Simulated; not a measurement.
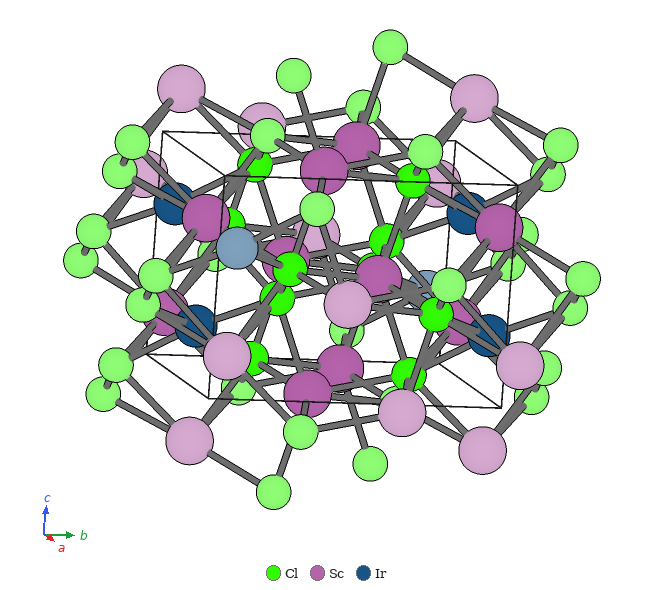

Crystal structure, ball-and-stick style, seen slightly off an axis. The lines enclose the simulation cell; boundary atoms appear with their images. Neighbours across the faces are drawn wherever a bond reaches them, in fainter colours.

```
CELL_PARAMETERS angstrom
6.74510 0.00000 0.00000
3.37255 -7.37256 0.00000
1.78546 0.00000 -6.50425
ATOMIC_POSITIONS crystal
Cl 0.29010 0.25820 0.91870
Cl 0.45170 0.25820 0.08130
Cl 0.70990 0.74180 0.08130
Cl 0.54830 0.74180 0.91870
Cl 0.04660 0.74380 0.41840
Cl 0.20960 0.74380 0.58160
Cl 0.95340 0.25620 0.58160
Cl 0.79040 0.25620 0.41840
Sc 0.18953 0.62094 0.00000
Sc 0.81047 0.37906 0.00000
Sc 0.30846 0.38308 0.50000
Sc 0.69154 0.61692 0.50000
Sc 0.76100 0.00000 0.76210
Sc 0.23900 0.00000 0.23790
Ir 0.27099 0.00000 0.72876
Ir 0.72901 0.00000 0.27124
```

Calculation details: DFT, PAW plane waves, PBE; wavefunction cutoff 420 eV, Brillouin-zone sampling on a 5×5×4 mesh, Fermi-Dirac smearing of 0.1 eV, no spin polarisation. The pressure of the cell is 13 GPa.

Question: What charge does Bader's analysis assign to each element?

Answer: Sc +1.20 to +1.38 e; Ir -0.93 e; Cl -0.72 e.

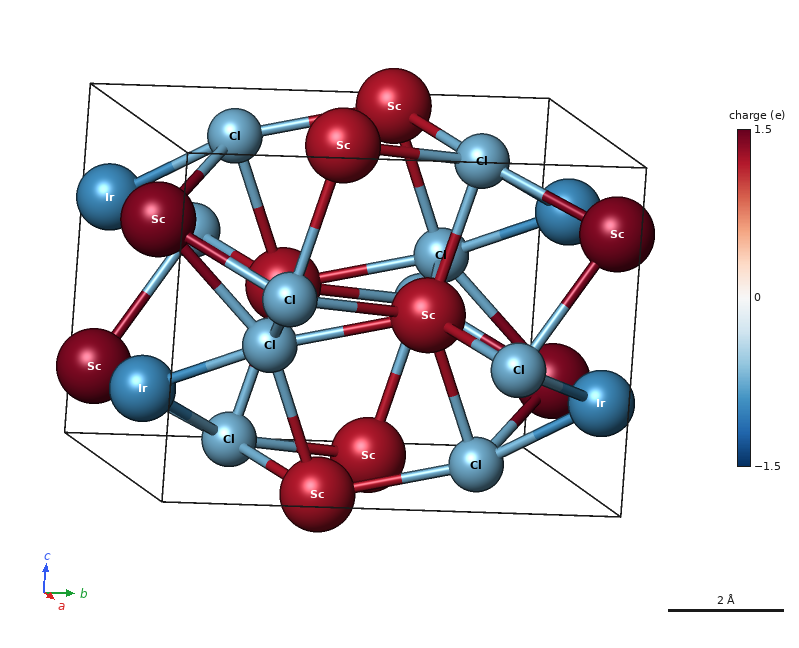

The atoms coloured by those charges.

Where the cell comes from: a generated cell, made by putting these elements into a known structure type (the compound may or may not exist in this form). No relaxation was applied. It was the input of a calculation with the program.

At this level of theory the cell isn't at rest (compressed, at 13 GPa and force components up to 12.2 eV/Å), so its distances can differ from those at equilibrium, the more so the softer the solid.

Time and hardware: the run behind this (16 atoms in its input) needed 3.6 min on one thread (processor not recorded). The program was a development build.
